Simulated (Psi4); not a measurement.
# GeH2Cl (SMILES [Cl][GeH2]), step by step, part 2 of 3

Psi4 1.11. Earlier steps stand in the parts before.

### Step 4. The singlet cation: a geometry optimisation at PBE/def2-SVPD (density fitting) (run 3)

File job.in:

```
memory 1600 mb

molecule {
  1 1
  Cl
  Ge 1 r2
  H 2 r3 1 a3
  H 2 r4 3 a4 1 d4

  r2 = 2.204165
  r3 = 1.563914
  a3 = 105.70551
  r4 = 1.563915
  a4 = 111.95805
  d4 = -114.61708
  symmetry c1
}

set basis def2-SVPD
set reference rks
set geom_maxiter 50

E = optimize("pbe")
print_variables()
```

Started as:

```sh
$ psi4 -i job.in -o job.out -n 1
```

job.out:

```text
Psi4 1.11 release

gradient() will perform analytic gradient computation.

   => Loading Basis Set <=

    Name: DEF2-SVPD
    Role: ORBITAL
    Keyword: BASIS

         ---------------------------------------------------------
                                   SCF
                              RKS Reference
                        1 Threads,   1525 MiB Core
         ---------------------------------------------------------

  ==> Geometry <==

    Molecular point group: c1
    Full point group: C1

    Geometry (in Angstrom), charge = 1, multiplicity = 1:

       Center              X                  Y                   Z               Mass
    ------------   -----------------  -----------------  -----------------  -----------------
         CL          -0.011982738145     0.007079103996    -1.516879939632    34.968852682000
         GE          -0.011982738145     0.007079103996     0.687285060368    73.921177761000
         H           -0.011982738145    -1.498447291219     1.110625671117     1.007825032230
         H            1.306652625965     0.733588486431     1.110623011626     1.007825032230

  Running in c1 symmetry.

  Rotational constants: A =      3.72788  B =      0.14163  C =      0.13900 [cm^-1]
  Rotational constants: A = 111759.10582  B =   4245.99158  C =   4167.17035 [MHz]
  Nuclear repulsion =  158.404815638335805

  Charge       = 1
  Multiplicity = 1
  Electrons    = 50
  Nalpha       = 25
  Nbeta        = 25

  ==> Algorithm <==

  SCF Algorithm Type is DF.
  DIIS enabled.
  MOM disabled.
  Fractional occupation disabled.
  Guess Type is SAD.
  Energy threshold   = 1.00e-08
  Density threshold  = 1.00e-08
  Integral threshold = 1.00e-12

  ==> Primary Basis <==

  Basis Set: DEF2-SVPD
    Blend: DEF2-SVPD
    Number of shells: 33
    Number of basis functions: 81
    Number of Cartesian functions: 87
    Spherical Harmonics?: true
    Max angular momentum: 2

  ==> DFT Potential <==

   => LibXC <=

    Version 7.1.2

   => Composite Functional: PBE <=

    PBE GGA Exchange-Correlation Functional

    Deriv               =              1
    GGA                 =           TRUE
    Meta                =          FALSE

    Exchange Hybrid     =          FALSE
    MP2 Hybrid          =          FALSE

   => Exchange Functionals <=

    1.0000     XC_GGA_X_PBE

   => Correlation Functionals <=

    1.0000     XC_GGA_C_PBE

   => LibXC Density Thresholds  <==

    XC_GGA_C_PBE:  1.00E-12
    XC_GGA_X_PBE:  1.00E-15

   => Molecular Quadrature <=

    Radial Scheme          =       TREUTLER
    Pruning Scheme         =           NONE
    Nuclear Scheme         =       TREUTLER

    Blocking Scheme        =         OCTREE
    BS radius alpha        =              1
    Pruning alpha          =              1
    Radial Points          =             75
    Spherical Points       =            302
    Total Points           =          87464
    Total Blocks           =            716
    Max Points             =            256
    Max Functions          =             80
    Weights Tolerance      =       1.00E-15

   => Loading Basis Set <=

    Name: (DEF2-SVPD AUX)
    Role: JKFIT
    Keyword: DF_BASIS_SCF

  ==> Integral Setup <==

  DFHelper Memory: AOs need 0.024 GiB; user supplied 0.944 GiB.
  SCF_SUBTYPE=INCORE selected. In-core MEM_DF algorithm will be used.
  Using in-core AOs.

  ==> MemDFJK: Density-Fitted J/K Matrices <==

    J tasked:                   Yes
    K tasked:                    No
    wK tasked:                   No
    Memory [MiB]:               966
    Algorithm:                 Core
    Schwarz Cutoff:           1E-12
    Mask sparsity (%):       0.9450
    Fitting Condition:        1E-10

   => Auxiliary Basis Set <=

  Basis Set: (DEF2-SVPD AUX)
    Blend: DEF2-UNIVERSAL-JKFIT
    Number of shells: 110
    Number of basis functions: 430
    Number of Cartesian functions: 566
    Spherical Harmonics?: true
    Max angular momentum: 5

  Cached 100.0% of DFT collocation blocks in 0.174 [GiB].

  Minimum eigenvalue in the overlap matrix is 1.3297854212E-03.
  Reciprocal condition number of the overlap matrix is 2.3510216159E-04.
    Using symmetric orthogonalization.

  ==> Pre-Iterations <==

  SCF Guess: Superposition of Atomic Densities via on-the-fly atomic UHF (no occupation information).

   -------------------------
    Irrep   Nso     Nmo
   -------------------------
     A         81      81
   -------------------------
    Total      81      81
   -------------------------

  ==> Iterations <==

                           Total Energy        Delta E     RMS |[F,P]|

[... 2 lines left out ...]
   @DF-RKS iter   2: -2527.84479995804122    7.77635e+00   9.26629e-02 DIIS/ADIIS
[... 4 lines left out ...]
   @DF-RKS iter   7: -2537.16066586387842   -2.31240e-03   1.94787e-04 DIIS/ADIIS
[... 4 lines left out ...]
   @DF-RKS iter  12: -2537.16086975896542   -2.25100e-10   6.81662e-08 DIIS
[... 35 lines left out ...]
  @DF-RKS Final Energy: -2537.16086975899589
[... 7 lines left out ...]
    Empirical Dispersion Energy =           0.0000000000000000
[... 18 lines left out ...]
 Dipole Z            :          4.1155610           -2.9717613            1.1437996
[... 127 lines left out ...]
	  Convergence Criteria     1.00e-06 *    3.00e-04 *             o    1.20e-03 *             o~
[... 128 lines left out ...]
   @DF-RKS iter   2: -2537.17435900005512    1.24486e-03   6.13694e-04 DIIS/ADIIS
[... 4 lines left out ...]
   @DF-RKS iter   7: -2537.17608315290045   -3.60296e-09   1.57194e-07 DIIS
[... 15 lines left out ...]
  @DF-RKS Final Energy: -2537.17608315303323
[... 7 lines left out ...]
    Empirical Dispersion Energy =           0.0000000000000000
[... 18 lines left out ...]
 Dipole Z            :          3.7936593           -2.6956124            1.0980469
[... 96 lines left out ...]
	  Convergence Criteria     1.00e-06 *    3.00e-04 *             o    1.20e-03 *             o
[... 114 lines left out ...]
   @DF-RKS iter   2: -2537.18852621392762    2.15972e-05   3.08013e-04 DIIS/ADIIS
[... 4 lines left out ...]
   @DF-RKS iter   7: -2537.18892399177230   -3.39560e-09   1.84135e-07 DIIS
[... 10 lines left out ...]
    Final Occupation by Irrep:
[... 12 lines left out ...]
    DFT Exchange-Correlation Energy =    -107.1870163172124677
[... 18 lines left out ...]
 Dipole Y            :          0.1638136           -0.1576252            0.0061884
[... 95 lines left out ...]
	   Step    Total Energy     Delta E     Max Force     RMS Force      Max Disp      RMS Disp
[... 98 lines left out ...]
   @DF-RKS iter   1: -2537.19370342628963   -1.41380e-02   1.76319e-04 DIIS/ADIIS
[... 4 lines left out ...]
   @DF-RKS iter   6: -2537.19387905581652   -4.41396e-08   6.44952e-07 DIIS
[... 10 lines left out ...]
    Final Occupation by Irrep:
[... 12 lines left out ...]
    DFT Exchange-Correlation Energy =    -107.1848353993454595
[... 18 lines left out ...]
 Dipole Y            :          0.0264723           -0.0254633            0.0010091
[... 95 lines left out ...]
	   Step    Total Energy     Delta E     Max Force     RMS Force      Max Disp      RMS Disp
[... 109 lines left out ...]
   @DF-RKS iter   1: -2537.19485406899639   -1.03721e-02   9.63505e-05 DIIS
[... 4 lines left out ...]
   @DF-RKS iter   6: -2537.19490671057065   -2.08256e-08   3.52408e-07 DIIS
[... 10 lines left out ...]
    Final Occupation by Irrep:
[... 12 lines left out ...]
    DFT Exchange-Correlation Energy =    -107.1813076217959235
[... 18 lines left out ...]
 Dipole Y            :          0.0005942           -0.0005710            0.0000232
[... 95 lines left out ...]
	   Step    Total Energy     Delta E     Max Force     RMS Force      Max Disp      RMS Disp
[... 98 lines left out ...]
   @DF-RKS iter   1: -2537.19495863084558   -1.96905e-03   2.76187e-05 DIIS
[... 4 lines left out ...]
   @DF-RKS iter   6: -2537.19496299081493   -2.87855e-10   5.76762e-08 DIIS
[... 15 lines left out ...]
  @DF-RKS Final Energy: -2537.19496299083585
[... 7 lines left out ...]
    Empirical Dispersion Energy =           0.0000000000000000
[... 18 lines left out ...]
 Dipole Z            :          3.3566773           -2.2845829            1.0720943
[... 96 lines left out ...]
	  Convergence Criteria     1.00e-06 *    3.00e-04 *             o    1.20e-03 *             o
[... 97 lines left out ...]
   @DF-RKS iter   2: -2537.19496467281215    4.70036e-06   3.54104e-05 DIIS
[... 4 lines left out ...]
   @DF-RKS iter   7: -2537.19497063231165   -5.00222e-12   4.05945e-09 DIIS
[... 18 lines left out ...]
    One-Electron Energy =               -3847.0033620215017436
[... 4 lines left out ...]
    Total Energy =                      -2537.1949706323116516
[... 104 lines left out ...]
	                                 ==> Convergence Check <==
[... 102 lines left out ...]
                           Total Energy        Delta E     RMS |[F,P]|
[... 5 lines left out ...]
   @DF-RKS iter   4: -2537.19497110999873   -6.02813e-09   3.22690e-07 DIIS
[... 35 lines left out ...]
  @DF-RKS Final Energy: -2537.19497111021383
[... 7 lines left out ...]
    Empirical Dispersion Energy =           0.0000000000000000
[... 18 lines left out ...]
 Dipole Z            :          3.3304719           -2.2644033            1.0660687
[... 2 lines left out ...]
 ------------------------------------------------------------------------------------

	total time  =          4 seconds =       0.07 minutes

         ------------------------------------------------------------
                                   SCF GRAD
         ------------------------------------------------------------

  ==> Geometry <==

    Molecular point group: c1
    Full point group: C1

    Geometry (in Angstrom), charge = 1, multiplicity = 1:

       Center              X                  Y                   Z               Mass
    ------------   -----------------  -----------------  -----------------  -----------------
         CL           0.000001638197     0.000000000025    -1.439042535791    34.968852682000
         GE           0.000001638197     0.000000000025     0.644916248817    73.921177761000
         H            0.000001638197    -1.385107138207     1.314066283900     1.007825032230
         H           -0.000178636527     1.385107135484     1.314066261668     1.007825032230

  Nuclear repulsion =  166.182735830412497

   => Molecular Quadrature <=

    Radial Scheme          =       TREUTLER
    Pruning Scheme         =           NONE
    Nuclear Scheme         =       TREUTLER

    Blocking Scheme        =         OCTREE
    BS radius alpha        =              1
    Pruning alpha          =              1
    Radial Points          =             75
    Spherical Points       =            302
    Total Points           =          87457
    Total Blocks           =            721
    Max Points             =            255
    Max Functions          =             80
    Weights Tolerance      =       1.00E-15

  -Total Gradient:
     Atom            X                  Y                   Z
    ------   -----------------  -----------------  -----------------
       1       -0.000001459640     0.000000000246     0.000002622513
       2        0.000006051729     0.000000000476     0.000032144699
       3       -0.000002288835     0.000000853093     0.000014849044
       4       -0.000002290067    -0.000000853813     0.000014848323

	total time  =          2 seconds =       0.03 minutes

    			-----------------------------------------

    			 OPTKING 3.0: for geometry optimizations

    			        with contributions from

    			-----------------------------------------

	                            ===> Fragment 1 <==

	 Z (Atomic Numbers)          Masses                          Geom
	      17.000000            34.968853          0.00000310  0.00000000 -2.71939628
	      32.000000            73.921178          0.00000310  0.00000000  1.21871508
	       1.000000             1.007825          0.00000310 -2.61747315  2.48322539
	       1.000000             1.007825         -0.00033757  2.61747314  2.48322535

	 - Coordinate -           - BOHR/RAD -       - ANG/DEG -
	 R(1,2)           =         3.938111           2.083959
	 R(2,3)           =         2.906915           1.538273
	 R(2,4)           =         2.906915           1.538273
[... 5 lines of this table left out ...]
	 O(4,2,1,3)       =         0.000117           0.006715

	        --- Internal Coordinate Step in ANG or DEG, aJ/ANG or AJ/DEG ---
	-------------------------------------------------------------------------------
	           Coordinate      Previous         Force          Change          New
	           ----------      --------        ------          ------        ------
	               R(1,2)       2.08396       -0.00011       -0.00003       2.08393
	               R(2,3)       1.53827        0.00001        0.00001       1.53828
	               R(2,4)       1.53827        0.00001        0.00001       1.53828
[... 5 lines of this table left out ...]
	           O(4,2,1,3)       0.00671       -0.00000       -0.00658       0.00013
	-------------------------------------------------------------------------------

	                                 ==> Convergence Check <==

	Measures of convergence in internal coordinates in au.

	Criteria marked as inactive (o), active & met (*), and active & unmet ( ).

	----------------------------------------------------------------------------------------------
	   Step    Total Energy     Delta E     Max Force     RMS Force      Max Disp      RMS Disp
	----------------------------------------------------------------------------------------------
	  Convergence Criteria     1.00e-06 *    3.00e-04 *             o    1.20e-03 *             o
	----------------------------------------------------------------------------------------------
	     8   -2537.19497111   -4.78e-07 *    1.35e-05 *    4.74e-06 o    1.32e-04 *    7.43e-05 o  ~
	----------------------------------------------------------------------------------------------

Next Geometry in Ang
	Fragment 1 (Ang)

	   Cl   0.0000137239  -0.0000000033  -1.4390304775
	   Ge  -0.0000480853  -0.0000000017   0.6448950556
	    H   0.0000204567  -1.3851005167   1.3140708477
	    H  -0.0001598172   1.3851005190   1.3140708328

    Final optimized geometry and variables:
    Molecular point group: c1
    Full point group: C1

    Geometry (in Angstrom), charge = 1, multiplicity = 1:

    CL
    GE            1          r2
    H             2          r3      1          a3
    H             2          r4      3          a4      1          d4

    a3        =  115.7853484012
    a4        =  128.4293035861
    d4        =  179.9914285558
    r2        =    2.0839587846
    r3        =    1.5382729127
    r4        =    1.5382729111

  Variable Map:
  ----------------------------------------------------------------------------
  "CURRENT ENERGY"              =>   -2537.194971110214
  "CURRENT REFERENCE ENERGY"    =>   -2537.194971110214
  "DD SOLVATION ENERGY"         =>       0.000000000000
  "DFT FUNCTIONAL TOTAL ENERGY" =>   -2537.194971110214
  "DFT TOTAL ENERGY"            =>   -2537.194971110214
  "DFT VV10 ENERGY"             =>       0.000000000000
  "DFT XC ENERGY"               =>    -107.180732508279
  "GRID ELECTRONS ALPHA"        =>      25.000001613002
  "GRID ELECTRONS BETA"         =>      25.000001613002
  "GRID ELECTRONS TOTAL"        =>      50.000003226003
  "NUCLEAR REPULSION ENERGY"    =>     166.182735830412
  "ONE-ELECTRON ENERGY"         =>   -3847.043712977688
  "OPTIMIZATION ITERATIONS"     =>       8.000000000000
  "PCM POLARIZATION ENERGY"     =>       0.000000000000
  "PE ENERGY"                   =>       0.000000000000
  "SCF ITERATION ENERGY"        =>   -2537.194971110214
  "SCF ITERATIONS"              =>       6.000000000000
  "SCF TOTAL ENERGY"            =>   -2537.194971110214
  "TWO-ELECTRON ENERGY"         =>    1250.846738545340
  "XC GRID RADIAL POINTS"       =>      75.000000000000
  "XC GRID SPHERICAL POINTS"    =>     302.000000000000
  "XC GRID TOTAL POINTS"        =>   87457.000000000000

  Array Variable Map:
  ----------------------------------------------------------------------------
  "CURRENT DIPOLE"              =>       0.000007752844 ... 1.066068688860 1 by 3
  "CURRENT GRADIENT"            =>      -0.000001459640 ... 0.000014848323 4 by 3
  "DFT TOTAL GRADIENT"          =>      -0.000001459640 ... 0.000014848323 4 by 3
  "SCF DIPOLE"                  =>       0.000007752844 ... 1.066068688860 1 by 3
  "SCF TOTAL ENERGIES"          =>   -2537.195003197805 ... -2537.194971110214 1 by 7
  "SCF TOTAL GRADIENT"          =>      -0.000001459640 ... 0.000014848323 4 by 3

    Psi4 run time: 0:01:12.39

[set-up sections that repeat, and orbital energies of the middle runs, are left out above]
```

Standard output:

```text
Optimizer: Optimization complete!
```

It took 76 s on 1 thread of Intel Xeon at 2.50GHz (Skylake/Cascade Lake), shared host; peak memory 0.44 GiB.

Step by step:

```
step  energy from the first frame kept (eV)  largest force (eV/Å)
   0                                 0.0000                3.0931
   1                                -0.4140                2.2002
   2                                -0.7634                1.1438
   3                                -0.8982                0.4507
   4                                -0.9262                0.0998
   5                                -0.9277                0.0443
   6                                -0.9279                0.0151
   7                                -0.9279                0.0017
```

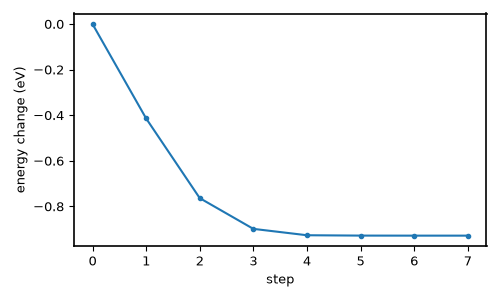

Energy along the run.

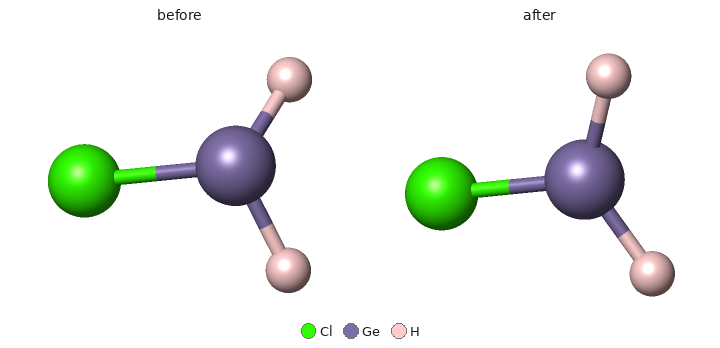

Before and after, at one scale.

After the run. Bond lengths: Cl1–Ge2 2.084 Å, Ge2–H3 1.538 Å, Ge2–H4 1.538 Å. Angles: Cl1–Ge2–H3 115.8°, Cl1–Ge2–H4 115.8°, H3–Ge2–H4 128.4°.

### Step 5. The singlet anion: the energy at PBE/def2-SVPD (density fitting) (run 4)

File clgeh2.xyz:

```xyz
4
ClGeH2
Cl    -1.588255     0.316110     1.010854
Ge     0.118704    -0.457113    -0.149646
H      0.059802     0.276853    -1.529375
H      1.395568    -0.068450     0.665455
```

File job.py:

```python
import psi4

psi4.set_memory('1600 MB')
psi4.set_num_threads(1)
psi4.set_output_file('output.dat', False)

with open('clgeh2.xyz') as f:
    atoms = ''.join(f.readlines()[2:])
m = psi4.geometry('-1 1\n' + atoms + 'symmetry c1')

psi4.set_options({
    'basis': 'def2-SVPD',
    'reference': 'rks',
})

e_tot, wfn = psi4.energy('pbe', molecule=m, return_wfn=True)
print(f'pbe energy: {e_tot:.10f} Eh')
for k, v in sorted(psi4.core.scalar_variables().items()):
    print(f'{k:45s} {v:18.10f}')
```

Started as:

```sh
$ python job.py
```

output.dat, shortened:

```text
[...]
  Running in c1 symmetry.
[...]
  Nuclear repulsion =  158.404817359282390
[...]
  Multiplicity = 1
[...]
  Nalpha       = 26
  Nbeta        = 26
[...]
    Number of basis functions: 81
[...]
   @DF-RKS iter   1: -2535.77549351283096   -1.46864e+00   3.17798e-02 ADIIS/DIIS
[...]
   @DF-RKS iter  10: -2537.54541155532934   -4.96102e-08   6.23488e-07 DIIS
[...]
  @DF-RKS Final Energy: -2537.54541155532934
   => Energetics <=
    Nuclear Repulsion Energy =            158.4048173592823900
    One-Electron Energy =               -3857.8626197753883389
    Two-Electron Energy =                1269.5906803479549581
    DFT Exchange-Correlation Energy =    -107.6782894871784748
    Empirical Dispersion Energy =           0.0000000000000000
    VV10 Nonlocal Energy =                  0.0000000000000000
    Total Energy =                      -2537.5454115553293377
[...]
```

On the terminal:

```text
pbe energy: -2537.5454115553 Eh
CURRENT ENERGY                                  -2537.5454115553
CURRENT REFERENCE ENERGY                        -2537.5454115553
DD SOLVATION ENERGY                                 0.0000000000
DFT FUNCTIONAL TOTAL ENERGY                     -2537.5454115553
DFT TOTAL ENERGY                                -2537.5454115553
DFT VV10 ENERGY                                     0.0000000000
DFT XC ENERGY                                    -107.6782894872
GRID ELECTRONS ALPHA                               25.9999992861
GRID ELECTRONS BETA                                25.9999992861
GRID ELECTRONS TOTAL                               51.9999985723
NUCLEAR REPULSION ENERGY                          158.4048173593
ONE-ELECTRON ENERGY                             -3857.8626197754
PCM POLARIZATION ENERGY                             0.0000000000
PE ENERGY                                           0.0000000000
SCF ITERATION ENERGY                            -2537.5454115553
SCF ITERATIONS                                     10.0000000000
SCF TOTAL ENERGY                                -2537.5454115553
TWO-ELECTRON ENERGY                              1269.5906803480
XC GRID RADIAL POINTS                              75.0000000000
XC GRID SPHERICAL POINTS                          302.0000000000
XC GRID TOTAL POINTS                            87464.0000000000
```

Wall time 11 s (1 thread of Intel Xeon at 2.50GHz (Skylake/Cascade Lake), shared host); peak memory 0.41 GiB.

(Continued in part 3 of 3.)
